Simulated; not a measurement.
Single-point calculation, with input and output: ZrHCl2OF

System: ZrHCl2OF, multiplicity 3, SMILES [OH][Zr]([F])([Cl])[Cl].
Method: UKS B2GP-PLYP/def2-SVPD.

The geometry comes from this level: PBE0-D4/def2-TZVP.

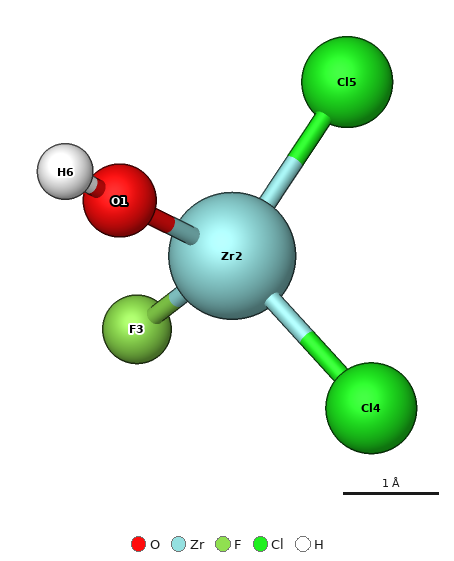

**Figure 1.** The structure as given in the input (ball-and-stick view, seen at a tilt; atoms are numbered from 1 in the order of the input). Sticks mark near contacts. Bond lengths as drawn: Cl–Zr 2.34 Å, F–Zr 1.89 Å, H–O 0.95 Å and O–Zr 1.88 Å.

The input
```yaml
crystal:
  periodic: [true, true, true]
  atoms:
    - {symbol: O, position_ang: [-0.977794, 1.039216, -0.265775]}
    - {symbol: Zr, position_ang: [0.263916, -0.354503, -0.008607]}
    - {symbol: F, position_ang: [0.099214, -1.589584, -1.430944]}
    - {symbol: Cl, position_ang: [-0.184914, -1.441394, 2.019376]}
    - {symbol: Cl, position_ang: [2.437322, 0.523852, 0.009076]}
    - {symbol: H, position_ang: [-1.595644, 1.758413, -0.369227]}
basis:
  gaussian: {orbitals: def2-SVPD}
magnetization: {spin_polarized: true, initial_magnetization: 2}
hamiltonian: {xc: {name: B2GP-PLYP}}
scf: {lower_state_search: full}
```

Launched with:
```bash
dft run in.yaml --threads 4 --pin off --events-out ev --progress --plain --max-ram 10444MiB
```

The program's output
```
Error: YAML parse error: error: line 2 column 3: crystal: missing field `lattice` (a structure is typed as `lattice` and `atoms`, a molecule's as `atoms` in Å alone, or read from a run's directory, `checkpoint`)
 --> <input>:2:3
  |
1 | crystal:
2 |   periodic: [true, true, true]
  |   ^ crystal: missing field `lattice` (a structure is typed as `lattice` and `atoms`, a molecule's as `atoms` in Å alone, or read from a run's directory, `checkpoint`)
3 |   atoms:
4 |     - {symbol: O, position_ang: [-0.977794, 1.039216, -0.265775]}
  |
```

What the run reported

| quantity | value |
| --- | --- |
| outcome | refused by the program |
| hardware | 4 threads of AMD EPYC, 15 GiB of memory available, shared host |

Diagnosis

The input was spoiled on purpose: periodic. The program refused the input: “YAML parse error: error: line 2 column 3: crystal: missing field `lattice` (a structure is typed as `lattice` and `atoms`, a molecule's as `atoms` in Å alone, or read from a run's directory, `checkpoint`) --> <input>:2:3 | 1 | crystal: 2 | periodic: [true, true, true] | ^ crystal: missing field `lattice` (a structure …”

The run behind this (6 atoms in its input) lasted 0.05 s of wall time on 4 threads of AMD EPYC 9R45. The machine was shared, and the program was a development build.
